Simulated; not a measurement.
Molecular dynamics of TaH$_{2}$Cl$_{2}$O$_{2}$F (part 1 of 2)

TaH$_{2}$Cl$_{2}$O$_{2}$F, computed with RKS B3LYP/def2-SVP.

One setting was made poor on purpose. It belongs to a series of runs on one base structure; here: dynamics from the start. Figures and captions count atoms from 1; the log counts them from 0 in places.

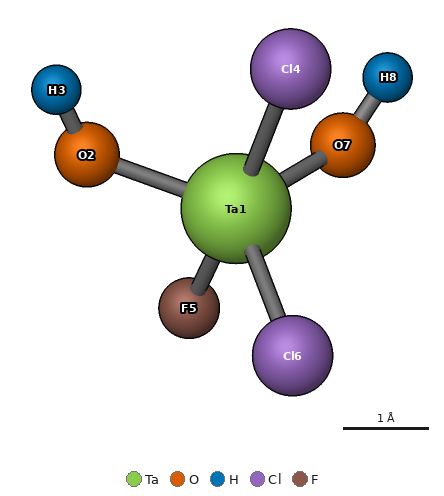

*The structure as given in the input (ball-and-stick view, seen at a tilt; atoms are numbered from 1 in the order of the input). Sticks mark near contacts.*

## Input
```yaml
crystal:
  periodic: [false, false, false]
  atoms:
    - { symbol: Ta, position_ang: [-0.054938, 0.021753, 0.001572] }
    - { symbol: O, position_ang: [1.829776, -0.119247, 0.054647] }
    - { symbol: H, position_ang: [2.438828, -0.293652, 0.784056] }
    - { symbol: Cl, position_ang: [-0.03832, -0.057765, 2.398213] }
    - { symbol: F, position_ang: [-0.001104, -0.063762, -1.883734] }
    - { symbol: Cl, position_ang: [-1.003976, 2.13953, -0.030468] }
    - { symbol: O, position_ang: [-1.204702, -1.478838, 0.030248] }
    - { symbol: H, position_ang: [-1.489763, -2.05462, 0.751766] }
basis:
  gaussian: { orbitals: def2-SVP }
hamiltonian:
  xc: b3lyp
md:
  timestep: 4.0
  n_steps: 40
  ensemble: nvt_langevin
  temperature: 400.0
  initial_velocities: maxwell_boltzmann
  seed: 31901
  friction: 0.001
```

Machine: 2 threads of Arm Neoverse V2, 24 GiB of memory available, shared host.

Run as:
```bash
dft run input.yaml --threads 2 --pin off --max-ram 3072MiB --backend cpu --events-out ev --progress --plain --runs-dir out
```

## Output
```
Engine: dft, aarch64-unknown-linux-gnu
Functional definition: B3LYP
  parameter a0 = 0.2
  parameter ax = 0.72
  parameter ac = 0.81
  exchange = (1 - a0 - ax)*slater_x + ax*b88_x + a0*exact_x
  correlation = (1 - ac)*vwn_rpa_c + ac*lyp_c
1225 factors; integrals over basis functions are off by at most 2.6e-4 eV
mean field evaluation 1: about -33423.7607 eV, gradient 8.5e1 eV
mean field evaluation 2: about -33267.8943 eV, gradient 2.8e2 eV
mean field evaluation 4: about -33436.0596 eV, gradient 2.0e1 eV
mean field evaluation 8: about -33436.7987 eV, gradient 6.1e-1 eV
mean field evaluation 16: about -33436.7997 eV, gradient 8.9e-5 eV
mean field -33436.79969616 eV, -1228.7797245571 hartree, gradient 1.2e-5 eV, S^2 0.000000; 0 other end points of the search recorded, 0 dependent functions left out
the calculation of the forces begins
reference -33436.80000275 eV, -1228.7797358241 hartree; 37, 37 occupied and 83, 83 virtual orbitals, 1225 factors
md step     0: t =     0.00 fs  T =   350.0 K  F+E_penalty+E_count = -33436.79969616 eV  E_kin = 0.361928 eV  (31 SCF iters)
these checks for a lower state are left out or cut short: starts, cluster_reference, orbital_swaps, neighbouring_geometries, increment
1225 factors; integrals over basis functions are off by at most 2.7e-4 eV
mean field -33436.24879876 eV, -1228.7594794509 hartree, gradient 1.3e-5 eV, S^2 0.000000; 0 other end points of the search recorded, 0 dependent functions left out
[... from here on the field's lines of each further geometry are left out, up to the last ...]
md step     1: t =     4.00 fs  T =  1562.9 K  F+E_penalty+E_count = -33436.24879876 eV  E_kin = 1.616212 eV  (33 SCF iters)
md step     2: t =     8.00 fs  T = 24502.0 K  F+E_penalty+E_count = -33427.66546603 eV  E_kin = 25.336997 eV  (55 SCF iters)
md step     3: t =    12.00 fs  T = 90787.8 K  F+E_penalty+E_count = -33421.83282264 eV  E_kin = 93.881857 eV  (201 SCF iters)
md step     4: t =    16.00 fs  T = 88667.6 K  F+E_penalty+E_count = -33420.29794309 eV  E_kin = 91.689365 eV  (172 SCF iters)
md step     5: t =    20.00 fs  T = 88042.6 K  F+E_penalty+E_count = -33420.50203303 eV  E_kin = 91.043110 eV  (103 SCF iters)
md step     6: t =    24.00 fs  T = 87926.6 K  F+E_penalty+E_count = -33421.47498242 eV  E_kin = 90.923131 eV  (476 SCF iters)
md step     7: t =    28.00 fs  T = 87730.3 K  F+E_penalty+E_count = -33421.91801055 eV  E_kin = 90.720198 eV  (158 SCF iters)
md step     8: t =    32.00 fs  T = 86797.6 K  F+E_penalty+E_count = -33421.83050080 eV  E_kin = 89.755625 eV  (47 SCF iters)
md step     9: t =    36.00 fs  T = 85423.5 K  F+E_penalty+E_count = -33421.14237654 eV  E_kin = 88.334777 eV  (46 SCF iters)
md step    10: t =    40.00 fs  T = 83879.9 K  F+E_penalty+E_count = -33420.06276548 eV  E_kin = 86.738527 eV  (49 SCF iters)
md step    11: t =    44.00 fs  T = 82695.2 K  F+E_penalty+E_count = -33419.64000024 eV  E_kin = 85.513432 eV  (53 SCF iters)
md step    12: t =    48.00 fs  T = 81825.6 K  F+E_penalty+E_count = -33419.54780807 eV  E_kin = 84.614243 eV  (55 SCF iters)
md step    13: t =    52.00 fs  T = 80849.3 K  F+E_penalty+E_count = -33419.08352218 eV  E_kin = 83.604624 eV  (61 SCF iters)
md step    14: t =    56.00 fs  T = 79993.8 K  F+E_penalty+E_count = -33418.57067317 eV  E_kin = 82.719992 eV  (68 SCF iters)
md step    15: t =    60.00 fs  T = 79331.6 K  F+E_penalty+E_count = -33418.35868033 eV  E_kin = 82.035259 eV  (78 SCF iters)
md step    16: t =    64.00 fs  T = 78704.2 K  F+E_penalty+E_count = -33418.42563840 eV  E_kin = 81.386448 eV  (246 SCF iters)
md step    17: t =    68.00 fs  T = 78259.3 K  F+E_penalty+E_count = -33418.44221188 eV  E_kin = 80.926358 eV  (112 SCF iters)
md step    18: t =    72.00 fs  T = 77848.1 K  F+E_penalty+E_count = -33418.31465566 eV  E_kin = 80.501178 eV  (95 SCF iters)
md step    19: t =    76.00 fs  T = 77462.8 K  F+E_penalty+E_count = -33418.64131554 eV  E_kin = 80.102752 eV  (79 SCF iters)
md step    20: t =    80.00 fs  T = 77255.8 K  F+E_penalty+E_count = -33419.12481895 eV  E_kin = 79.888676 eV  (63 SCF iters)
md step    21: t =    84.00 fs  T = 76612.0 K  F+E_penalty+E_count = -33419.27347746 eV  E_kin = 79.222964 eV  (56 SCF iters)
md step    22: t =    88.00 fs  T = 76282.1 K  F+E_penalty+E_count = -33419.37955085 eV  E_kin = 78.881767 eV  (56 SCF iters)
md step    23: t =    92.00 fs  T = 76528.7 K  F+E_penalty+E_count = -33419.63239789 eV  E_kin = 79.136807 eV  (81 SCF iters)
md step    24: t =    96.00 fs  T = 75753.2 K  F+E_penalty+E_count = -33419.72826141 eV  E_kin = 78.334882 eV  (213 SCF iters)
md step    25: t =   100.00 fs  T = 74577.8 K  F+E_penalty+E_count = -33419.26024960 eV  E_kin = 77.119419 eV  (91 SCF iters)
md step    26: t =   104.00 fs  T = 73360.6 K  F+E_penalty+E_count = -33418.80326856 eV  E_kin = 75.860721 eV  (99 SCF iters)
md step    27: t =   108.00 fs  T = 73023.1 K  F+E_penalty+E_count = -33419.17492031 eV  E_kin = 75.511736 eV  (92 SCF iters)
md step    28: t =   112.00 fs  T = 72878.7 K  F+E_penalty+E_count = -33419.58592767 eV  E_kin = 75.362370 eV  (92 SCF iters)
md step    29: t =   116.00 fs  T = 71952.3 K  F+E_penalty+E_count = -33419.29617929 eV  E_kin = 74.404418 eV  (82 SCF iters)
md step    30: t =   120.00 fs  T = 70977.9 K  F+E_penalty+E_count = -33418.69325979 eV  E_kin = 73.396786 eV  (88 SCF iters)
md step    31: t =   124.00 fs  T = 69894.5 K  F+E_penalty+E_count = -33418.27910636 eV  E_kin = 72.276456 eV  (86 SCF iters)
md step    32: t =   128.00 fs  T = 69129.0 K  F+E_penalty+E_count = -33418.17421615 eV  E_kin = 71.484878 eV  (83 SCF iters)
md step    33: t =   132.00 fs  T = 68651.5 K  F+E_penalty+E_count = -33418.12694000 eV  E_kin = 70.991100 eV  (87 SCF iters)
md step    34: t =   136.00 fs  T = 67784.0 K  F+E_penalty+E_count = -33417.91686461 eV  E_kin = 70.094118 eV  (86 SCF iters)
md step    35: t =   140.00 fs  T = 67197.8 K  F+E_penalty+E_count = -33418.03593874 eV  E_kin = 69.487893 eV  (159 SCF iters)
md step    36: t =   144.00 fs  T = 67324.9 K  F+E_penalty+E_count = -33418.64431849 eV  E_kin = 69.619378 eV  (167 SCF iters)
md step    37: t =   148.00 fs  T = 67173.3 K  F+E_penalty+E_count = -33419.10279072 eV  E_kin = 69.462572 eV  (188 SCF iters)
md step    38: t =   152.00 fs  T = 66921.6 K  F+E_penalty+E_count = -33419.35316634 eV  E_kin = 69.202271 eV  (264 SCF iters)
md step    39: t =   156.00 fs  T = 66329.5 K  F+E_penalty+E_count = -33419.28979559 eV  E_kin = 68.589992 eV  (172 SCF iters)
the calculation of the forces begins
reference -33418.71308043 eV, -1228.1150536886 hartree; 37, 37 occupied and 83, 83 virtual orbitals, 1201 factors
1201 factors; integrals over basis functions are off by at most 4.6e-4 eV
mean field evaluation 864: about -33418.5922 eV, gradient 8.4e-1 eV
mean field evaluation 896: about -33418.7116 eV, gradient 2.8e-2 eV
mean field evaluation 928: about -33418.7125 eV, gradient 2.8e-4 eV
mean field -33418.71248663 eV, -1228.1150318666 hartree, gradient 5.8e-6 eV, S^2 0.000000; 7 other end points of the search recorded, 0 dependent functions left out
the calculation of the forces begins
reference -33418.71308043 eV, -1228.1150536886 hartree; 37, 37 occupied and 83, 83 virtual orbitals, 1201 factors
md step    40: t =   160.00 fs  T = 65449.0 K  F+E_penalty+E_count = -33418.71248663 eV  E_kin = 67.679526 eV  (373 SCF iters)
```

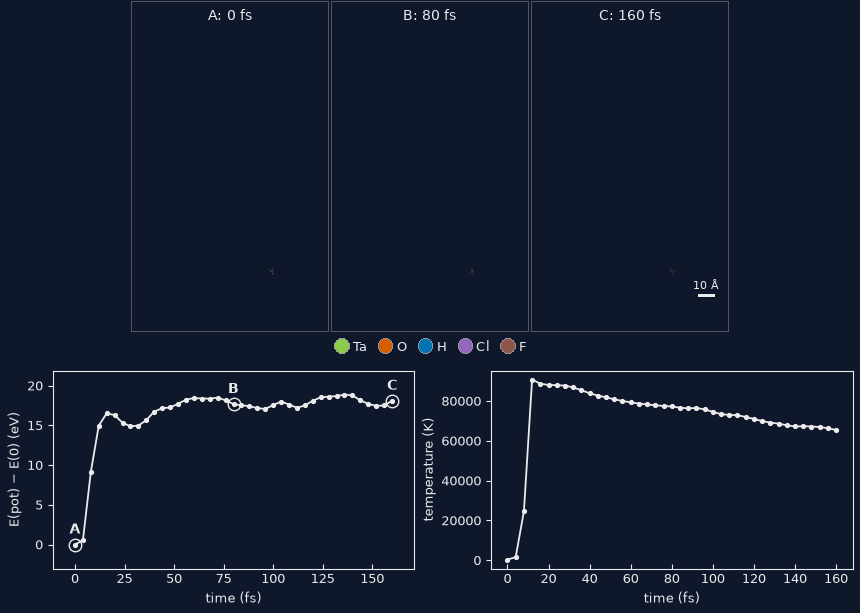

*Frames of the molecular dynamics (ball-and-stick, seen at a tilt) above the curves, on which the letters mark them.*

The trajectory kept here has 41 frames over 160 fs. The temperature starts at 350 K, ranges from 350 to 90788 K and averages 71193 K over the second half. The potential energy ends 18.087 eV above its first value. After an unweighted best fit of the last frame on the first, the root-mean-square displacement is 60.57 Å, and H3 has moved furthest (157.54 Å).

```
Total energy: -33418.71308043 eV, -1228.1150536886 hartree
Atom 0 at    -0.519251     0.210655    -0.200355 Å, force    -9.972541     1.043390     6.566439 eV/Å
Atom 1 at    -0.463615     0.050471    -4.633869 Å, force    -0.008517     0.012441     0.125461 eV/Å
Atom 2 at   117.859630   -15.935197   139.277670 Å, force    -0.000032     0.000003    -0.000033 eV/Å
Atom 3 at     1.046145     0.211296     1.423034 Å, force     0.327092     0.438649     1.776003 eV/Å
Atom 4 at     0.735328    -0.386727    -1.149156 Å, force     6.409779    -3.792191    -7.086164 eV/Å
Atom 5 at    -1.705408     2.178701    -0.496261 Å, force     0.193426     0.408568    -0.297391 eV/Å
Atom 6 at    -1.836267    -0.967841     0.208575 Å, force     3.050706     1.889038    -1.084245 eV/Å
Atom 7 at   -13.747811   -25.394263    19.721345 Å, force     0.000086     0.000102    -0.000070 eV/Å
Dipole moment:     4.973255    -1.640599     7.079724 e Å
```

## Trajectory as extended XYZ (Å, eV, eV/Å), 41 frames, from step=0 to step=40
```
8
Properties=species:S:1:pos:R:3:forces:R:3 step=0 time_fs=0.0 energy=-33436.79970 temperature=350.0
Ta   -0.0549    0.0218    0.0016   -0.0005   0.0008  -0.0027
O     1.8298   -0.1192    0.0546   -0.0027  -0.0004   0.0011
H     2.4388   -0.2937    0.7841   -0.0007   0.0001  -0.0009
Cl   -0.0383   -0.0578    2.3982    0.0001   0.0000  -0.0008
F    -0.0011   -0.0638   -1.8837    0.0000  -0.0003   0.0033
Cl   -1.0040    2.1395   -0.0305    0.0012  -0.0024   0.0002
O    -1.2047   -1.4788    0.0302    0.0020   0.0016   0.0005
H    -1.4898   -2.0546    0.7518    0.0006   0.0006  -0.0006
8
Properties=species:S:1:pos:R:3:forces:R:3 step=1 time_fs=4.0 energy=-33436.24880 temperature=1562.9
Ta   -0.0618    0.0233    0.0053    0.2935  -0.8048  -0.5320
O     1.8348   -0.1235    0.0520    1.0131  -0.2267   1.5626
H     2.4841   -0.2678    0.8218   -1.4938   0.3154  -1.6575
Cl   -0.0183   -0.0384    2.4036   -0.0470   0.0128  -0.1329
F     0.0048   -0.0870   -1.9068   -0.0181   0.0944   0.7498
Cl   -0.9956    2.1369   -0.0412   -0.0539   0.0791  -0.0104
O    -1.1976   -1.5046    0.0366    3.4633   6.7387  -6.0049
H    -1.4901   -2.0781    0.5907   -3.1572  -6.2088   6.0252
8
Properties=species:S:1:pos:R:3:forces:R:3 step=2 time_fs=8.0 energy=-33427.66547 temperature=24502.0
Ta   -0.0680    0.0241    0.0089    1.1100  -0.3243  -0.8928
O     1.8492   -0.1308    0.0633  -23.2864   3.2485 -27.0947
H     2.3012   -0.1950    0.6070   22.7338  -3.2490  27.1146
Cl    0.0020   -0.0194    2.4075   -0.0623  -0.0169  -0.0397
F     0.0104   -0.1088   -1.9231   -0.0603   0.1198   0.9981
Cl   -0.9886    2.1358   -0.0510   -0.2527   0.3097  -0.0201
O    -1.1568   -1.4677   -0.0149   -1.0726  -1.7726   1.2380
H    -1.9798   -3.0521    1.3503    0.8906   1.6847  -1.3035
8
Properties=species:S:1:pos:R:3:forces:R:3 step=3 time_fs=12.0 energy=-33421.83282 temperature=90787.8
Ta   -0.0733    0.0248    0.0117   -2.7165   1.2615  -1.0537
O     1.6370   -0.1071   -0.1882    4.7033  -0.6298   0.5293
H     5.5879   -0.6227    4.5359   -0.0271   0.0045  -0.0264
Cl    0.0215   -0.0008    2.4114    0.2016  -0.1050   0.5584
F     0.0156   -0.1287   -1.9308   -0.5287   0.1863  -0.1869
Cl   -0.9830    2.1375   -0.0602   -0.5474   1.1857  -0.0316
O    -1.1242   -1.4494   -0.0539   -1.3008  -2.2832   0.5274
H    -2.3339   -3.7693    1.9098    0.2156   0.3801  -0.3165
8
Properties=species:S:1:pos:R:3:forces:R:3 step=4 time_fs=16.0 energy=-33420.29794 temperature=88667.6
Ta   -0.0808    0.0268    0.0134   -8.8673   2.7794   2.8468
O     1.4705   -0.0882   -0.4344   11.9401  -1.1944  -1.5135
H     8.8523   -1.0531    8.4428   -0.0076  -0.0006  -0.0059
Cl    0.0413    0.0174    2.4186    0.1317  -0.2746   0.3274
F     0.0175   -0.1461   -1.9403   -1.1723   0.1100  -1.7071
Cl   -0.9797    2.1443   -0.0704   -0.5826   1.3670  -0.1553
O    -1.1020   -1.4538   -0.0870   -1.4725  -2.8443   0.2504
H    -2.6526   -4.4268    2.4221    0.0305   0.0576  -0.0430
8
Properties=species:S:1:pos:R:3:forces:R:3 step=5 time_fs=20.0 energy=-33420.50203 temperature=88042.6
Ta   -0.0955    0.0318    0.0174   -8.3070   0.1892   5.2199
O     1.4204   -0.0793   -0.6952    8.9516  -0.8193  -2.6723
H    12.1037   -1.4826   12.3323   -0.0037  -0.0004  -0.0029
Cl    0.0612    0.0340    2.4281    0.4011  -0.2385  -0.2645
F     0.0116   -0.1619   -1.9630   -0.4541   0.1760  -2.3530
Cl   -0.9802    2.1566   -0.0824   -0.5090   0.7765  -0.2872
O    -1.0939   -1.4856   -0.1169   -0.0929  -0.1064   0.3763
H    -2.9621   -5.0728    2.9267    0.0141   0.0229  -0.0164
8
Properties=species:S:1:pos:R:3:forces:R:3 step=6 time_fs=24.0 energy=-33421.47498 temperature=87926.6
Ta   -0.1171    0.0367    0.0258   -4.6367  -3.7221   3.6899
O     1.4545   -0.0760   -0.9813    1.4758  -0.3749  -1.9511
H    15.3325   -1.9081   16.2070   -0.0022  -0.0003  -0.0017
Cl    0.0831    0.0486    2.4366    0.4798  -0.0664  -1.0106
F     0.0021   -0.1770   -2.0037    1.5480   0.3592  -1.0041
Cl   -0.9841    2.1712   -0.0960   -0.5352   0.2756  -0.3079
O    -1.0885   -1.5169   -0.1437    1.6645   3.5201   0.5915
H    -3.2645   -5.7174    3.4282    0.0061   0.0089  -0.0059
8
Properties=species:S:1:pos:R:3:forces:R:3 step=7 time_fs=28.0 energy=-33421.91801 temperature=87730.3
Ta   -0.1425    0.0384    0.0376   -1.3815  -4.1638   1.0661
O     1.4995   -0.0751   -1.2836   -2.7554  -0.2210  -0.2251
H    18.5409   -2.3312   20.0697   -0.0015  -0.0003  -0.0011
Cl    0.1065    0.0630    2.4410    0.3573  -0.0861  -1.4775
F     0.0044   -0.1904   -2.0518    2.6709   0.6067   0.0144
Cl   -0.9895    2.1860   -0.1112   -0.5080  -0.1593  -0.2688
O    -1.0694   -1.5136   -0.1649    1.6165   4.0231   0.8912
H    -3.5644   -6.3628    3.9257    0.0017   0.0007   0.0007
8
Properties=species:S:1:pos:R:3:forces:R:3 step=8 time_fs=32.0 energy=-33421.83050 temperature=86797.6
Ta   -0.1687    0.0366    0.0501    1.3901  -2.1823  -0.7234
O     1.5186   -0.0777   -1.5860   -2.8981  -0.0644   1.7325
H    21.7358   -2.7511   23.9186   -0.0011  -0.0002  -0.0008
Cl    0.1303    0.0766    2.4389    0.2198  -0.1419  -1.4897
F     0.0293   -0.1988   -2.0980    1.5738   0.6026  -0.1208
Cl   -0.9959    2.1991   -0.1269   -0.5431  -0.3464  -0.2223
O    -1.0351   -1.4698   -0.1769    0.2576   2.1323   0.8239
H    -3.8652   -7.0042    4.4125    0.0011   0.0002   0.0008
8
Properties=species:S:1:pos:R:3:forces:R:3 step=9 time_fs=36.0 energy=-33421.14238 temperature=85423.5
Ta   -0.1934    0.0330    0.0615    4.1642   2.1142  -0.9063
O     1.5119   -0.0814   -1.8701   -0.7779   0.0861   2.6476
H    24.9219   -3.1722   27.7450   -0.0008  -0.0001  -0.0006
Cl    0.1549    0.0890    2.4297    0.1049  -0.2082  -1.3483
F     0.0688   -0.2020   -2.1445   -0.6984   0.4442  -0.3921
Cl   -1.0049    2.2106   -0.1426   -0.5859  -0.4372  -0.2163
O    -0.9983   -1.4039   -0.1800   -2.2070  -1.9991   0.2154
H    -4.1642   -7.6443    4.8968    0.0008   0.0001   0.0006
8
Properties=species:S:1:pos:R:3:forces:R:3 step=10 time_fs=40.0 energy=-33420.06277 temperature=83879.9
Ta   -0.2145    0.0313    0.0718    6.2666   6.2116  -0.5100
O     1.4978   -0.0833   -2.1267    1.8426   0.2453   2.5145
H    28.1050   -3.5996   31.5501   -0.0006  -0.0001  -0.0005
Cl    0.1809    0.1000    2.4144    0.0231  -0.2584  -1.1305
F     0.1041   -0.2013   -2.1936   -3.1610   0.2362  -0.1232
Cl   -1.0161    2.2209   -0.1596   -0.5778  -0.5110  -0.2166
O    -0.9836   -1.3568   -0.1799   -4.3935  -5.9238  -0.5342
H    -4.4565   -8.2780    5.3785    0.0006   0.0001   0.0005
8
Properties=species:S:1:pos:R:3:forces:R:3 step=11 time_fs=44.0 energy=-33419.64000 temperature=82695.2
Ta   -0.2302    0.0348    0.0818    4.9910   4.7954  -1.0553
O     1.5006   -0.0836   -2.3588    2.2636   0.2642   1.7525
H    31.2783   -4.0285   35.3371   -0.0005  -0.0001  -0.0004
Cl    0.2085    0.1089    2.3943   -0.0031  -0.2618  -0.9089
F     0.1131   -0.1987   -2.2429   -3.3216   0.1987   0.6780
Cl   -1.0298    2.2290   -0.1789   -0.4681  -0.6536  -0.1679
O    -1.0129   -1.3668   -0.1849   -3.4619  -4.3429  -0.2985
H    -4.7503   -8.9005    5.8566    0.0005   0.0001   0.0004
8
Properties=species:S:1:pos:R:3:forces:R:3 step=12 time_fs=48.0 energy=-33419.54781 temperature=81825.6
Ta   -0.2418    0.0428    0.0913    1.7903   0.2616  -2.4234
O     1.5245   -0.0820   -2.5753    0.5410   0.1380   1.3785
H    34.4366   -4.4561   39.1056   -0.0004  -0.0001  -0.0003
Cl    0.2358    0.1164    2.3690    0.0256  -0.2334  -0.6559
F     0.0955   -0.1948   -2.2867   -1.3229   0.3241   1.1590
Cl   -1.0452    2.2343   -0.2001   -0.3107  -0.8431  -0.0651
O    -1.0763   -1.4185   -0.1938   -0.7232   0.3528   0.6069
H    -5.0454   -9.5159    6.3310    0.0004   0.0001   0.0003
8
Properties=species:S:1:pos:R:3:forces:R:3 step=13 time_fs=52.0 energy=-33419.08352 temperature=80849.3
Ta   -0.2517    0.0509    0.0990   -0.5624  -2.7066  -3.6408
O     1.5539   -0.0787   -2.7778   -1.0245   0.0294   1.4404
H    37.5842   -4.8843   42.8581   -0.0003   0.0000  -0.0003
Cl    0.2621    0.1225    2.3407    0.0944  -0.2026  -0.3325
F     0.0664   -0.1883   -2.3207    0.4887   0.4236   1.2494
Cl   -1.0614    2.2359   -0.2220   -0.1882  -0.9892   0.0512
O    -1.1462   -1.4661   -0.1972    1.1920   3.4454   1.2324
H    -5.3393  -10.1239    6.8038    0.0004   0.0000   0.0003
```

Time and hardware: the B3LYP/def2-SVP dynamics run behind this (8 atoms in its input) took 5.2 min (wall time) on 2 threads of Arm Neoverse V2. The machine was shared, and the program was a development build.
